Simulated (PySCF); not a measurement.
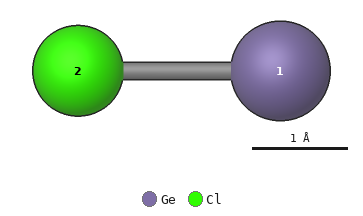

Figure 1. The structure as given in the input (ball-and-stick view, seen on its broad side; atoms are numbered from 1 in the order of the input). Sticks mark near contacts. Bond lengths as drawn: Cl–Ge 2.13 Å.

# Single-point calculation of GeCl

System: GeCl, multiplicity 2.
Method: UHF/sto-3g, TDHF (PySCF 2.14.0).

## The input
```python
from pyscf import gto, scf, tdscf

mol = gto.M(
    atom='Ge 0 0 0; Cl 0 0 2.13',
    basis='sto-3g',
    charge=0,
    spin=1,
    verbose=4,
)
mf = scf.UHF(mol)
mf.kernel()
td = tdscf.TDHF(mf)
td.nstates = 5
td.kernel()
td.analyze()
mf.dip_moment()
print('orbital energies (hartree):', [e[max(0, n-3):n+3].round(4) for e, n in zip(mf.mo_energy, mol.nelec)])
```

Launched with:
```bash
OMP_NUM_THREADS=1 python input.py
```

## The program's output
```
PySCF version 2.14.0

[INPUT] verbose = 4
[INPUT] num. atoms = 2
[INPUT] num. electrons = 49
[INPUT] charge = 0
[INPUT] spin (= nelec alpha-beta = 2S) = 1
[INPUT] symmetry False subgroup None
[INPUT] Mole.unit = angstrom
[INPUT] Symbol           X                Y                Z      unit          X                Y                Z       unit  Magmom
[INPUT]  1 Ge     0.000000000000   0.000000000000   0.000000000000 AA    0.000000000000   0.000000000000   0.000000000000 Bohr   0.0
[INPUT]  2 Cl     0.000000000000   0.000000000000   2.130000000000 AA    0.000000000000   0.000000000000   4.025116645324 Bohr   0.0

nuclear repulsion = 135.151362788958
number of shells = 13
number of NR pGTOs = 81
number of NR cGTOs = 27
basis = sto-3g
ecp = {}

******** <class 'pyscf.scf.uhf.UHF'> ********
method = UHF
initial guess = minao
damping factor = 0
level_shift factor = 0
DIIS = <class 'pyscf.scf.diis.CDIIS'>
diis_start_cycle = 1
diis_space = 8
diis_damp = 0
SCF conv_tol = 1e-09
SCF conv_tol_grad = None
SCF max_cycles = 50
direct_scf = True
direct_scf_tol = 1e-13
number electrons alpha = 25  beta = 24
Set gradient conv threshold to 3.16228e-05
init E= -2503.2137418723

WARN: alpha nocc = 25  HOMO -0.245857412030515 >= LUMO -0.245857412030512

  beta  nocc = 24  HOMO = -0.574717098570633  LUMO = -0.245857412030515

WARN: HOMO -0.245857412030515 >= LUMO -0.245857412030515

cycle= 1 E= -2506.31324544697  delta_E= -3.1  |g|= 0.157  |ddm|= 1.46
  alpha nocc = 25  HOMO = -0.188661272964141  LUMO = 0.22119815143195
  beta  nocc = 24  HOMO = -0.2959842329702  LUMO = 0.171434594283316
  HOMO = -0.188661272964  LUMO = 0.171434594283  gap/eV = 9.79871
cycle= 2 E= -2506.32259534194  delta_E= -0.00935  |g|= 0.0222  |ddm|= 0.152
  alpha nocc = 25  HOMO = -0.191927628143567  LUMO = 0.221727060119833
  beta  nocc = 24  HOMO = -0.300064103310303  LUMO = 0.171078858054899
  HOMO = -0.191927628144  LUMO = 0.171078858055  gap/eV = 9.87791
cycle= 3 E= -2506.32337316493  delta_E= -0.000778  |g|= 0.0081  |ddm|= 0.0578
  alpha nocc = 25  HOMO = -0.1930688961714  LUMO = 0.222881205353256
  beta  nocc = 24  HOMO = -0.301578454188869  LUMO = 0.171776666667621
  HOMO = -0.193068896171  LUMO = 0.171776666668  gap/eV = 9.92795
cycle= 4 E= -2506.32352202487  delta_E= -0.000149  |g|= 0.000756  |ddm|= 0.0363
  alpha nocc = 25  HOMO = -0.193133953539463  LUMO = 0.22292531417868
  beta  nocc = 24  HOMO = -0.301700256961634  LUMO = 0.171886045355705
  HOMO = -0.193133953539  LUMO = 0.171886045356  gap/eV = 9.93270
cycle= 5 E= -2506.32352316979  delta_E= -1.14e-06  |g|= 0.00018  |ddm|= 0.00276
  alpha nocc = 25  HOMO = -0.193133542776088  LUMO = 0.222948514674705
  beta  nocc = 24  HOMO = -0.301728781452983  LUMO = 0.171933672152451
  HOMO = -0.193133542776  LUMO = 0.171933672152  gap/eV = 9.93398
cycle= 6 E= -2506.32352325245  delta_E= -8.27e-08  |g|= 6.24e-05  |ddm|= 0.000701
  alpha nocc = 25  HOMO = -0.193136625072634  LUMO = 0.222952090388863
  beta  nocc = 24  HOMO = -0.301740007807362  LUMO = 0.171950047275498
  HOMO = -0.193136625073  LUMO = 0.171950047275  gap/eV = 9.93451
cycle= 7 E= -2506.32352326444  delta_E= -1.2e-08  |g|= 1.19e-05  |ddm|= 0.000347
  alpha nocc = 25  HOMO = -0.193138241429222  LUMO = 0.22295093903098
  beta  nocc = 24  HOMO = -0.30174091320476  LUMO = 0.171947938671216
  HOMO = -0.193138241429  LUMO = 0.171947938671  gap/eV = 9.93450
cycle= 8 E= -2506.32352326487  delta_E= -4.27e-10  |g|= 3.74e-06  |ddm|= 5.36e-05
  alpha nocc = 25  HOMO = -0.193137598936458  LUMO = 0.222951569925047
  beta  nocc = 24  HOMO = -0.301740384663256  LUMO = 0.171948404708952
  HOMO = -0.193137598936  LUMO = 0.171948404709  gap/eV = 9.93450
Extra cycle  E= -2506.3235232649  delta_E= -2.82e-11  |g|= 2.27e-06  |ddm|= 9.02e-06
converged SCF energy = -2506.3235232649  <S^2> = 0.75293443  2S+1 = 2.0029323

******** <class 'pyscf.tdscf.uhf.TDHF'> for <class 'pyscf.scf.uhf.UHF'> ********
nstates = 5
deg_eia_thresh = 1.000e-03
wfnsym = None
conv_tol = 1e-05
eigh lindep = 1e-12
eigh level_shift = 0
eigh max_cycle = 100

Excitation energies (eV)
[2.97930587 5.72934581 5.86854051 6.26697375 7.12559712]

** Excitation energies and oscillator strengths **
Excited State   1:      2.97931 eV    416.15 nm  f=0.0021
      21a ->   26a     -0.23378
      24a ->   26a     -0.62931
      21b ->   25b      0.18595
      24b ->   25b      0.77252
Excited State   2:      5.72935 eV    216.40 nm  f=0.0022
      25a ->   27a     -0.93845
      24b ->   26b      0.33189
Excited State   3:      5.86854 eV    211.27 nm  f=0.0762
      17a ->   26a      0.15596
      20a ->   26a      0.24962
      24a ->   26a      0.73506
      20b ->   25b      0.10120
      24b ->   25b      0.59841
Excited State   4:      6.26697 eV    197.84 nm  f=0.1317
      25a ->   27a      0.33480
      20b ->   26b      0.10746
      24b ->   26b      0.93125
Excited State   5:      7.12560 eV    174.00 nm  f=0.0029
      16a ->   26a     -0.71833
      23a ->   26a      0.61375
      16b ->   25b      0.19666
      22b ->   25b     -0.23600

** Transition electric dipole moments (AU) **
state          X           Y           Z        Dip. S.      Osc.
  1         0.1491     -0.0792      0.0000      0.0285      0.0021
  2         0.0591      0.1112      0.0000      0.0159      0.0022
  3         0.6429     -0.3415      0.0000      0.5299      0.0762
  4         0.4344      0.8178      0.0000      0.8575      0.1317
  5        -0.0000      0.0000     -0.1286      0.0165      0.0029

** Transition velocity dipole moments (imaginary part, AU) **
state          X           Y           Z        Dip. S.      Osc.
  1         0.0356     -0.0189      0.0000      0.0016      0.0099
  2         0.0285      0.0536      0.0000      0.0037      0.0117
  3         0.0876     -0.0466      0.0000      0.0098      0.0304
  4         0.0603      0.1135      0.0000      0.0165      0.0478
  5        -0.0000      0.0000     -0.1501      0.0225      0.0574

** Transition magnetic dipole moments (imaginary part, AU) **
state          X           Y           Z
  1         0.0482      0.0907     -0.0000
  2         0.2441     -0.1297      0.0000
  3         0.5956      1.1211      0.0000
  4        -0.9171      0.4872      0.0000
  5        -0.0000     -0.0000      0.0000
Dipole moment(X, Y, Z, Debye):  0.00000, -0.00000, -2.62738
orbital energies (hartree): [array([-0.379 , -0.3372, -0.1931,  0.143 ,  0.3453]), array([-0.3797, -0.3735, -0.3017,  0.1719,  0.223 ,  0.3747])]
```

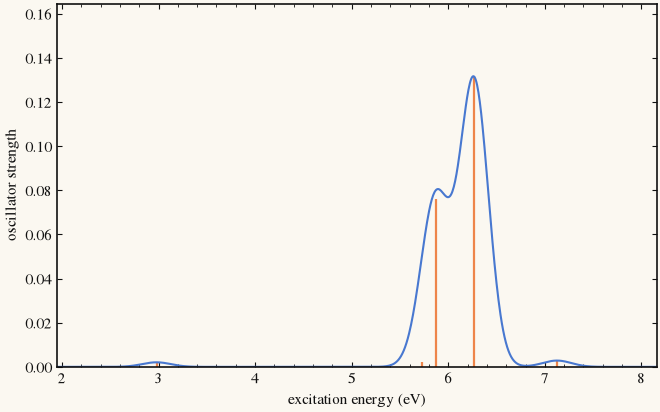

Figure 2. Computed excitations as sticks (degenerate states added up, dark ones marked on the axis), with a Gaussian envelope of 0.35 eV full width at half maximum, scaled to the tallest. Of the 5 states the lowest lies at 2.98 eV (f = 0.002); the strongest line is at 6.27 eV, or 198 nm (f = 0.132).

## Key numbers

```csv
quantity,value
outcome,converged
SCF energy,−2506.323523 hartree
⟨S²⟩,0.753
dipole moment,2.63 D
hardware,"1 CPU thread, shared host"
wall time,1.7 s
```

Hardware: one thread of Arm Neoverse N1. The machine was shared with other jobs.
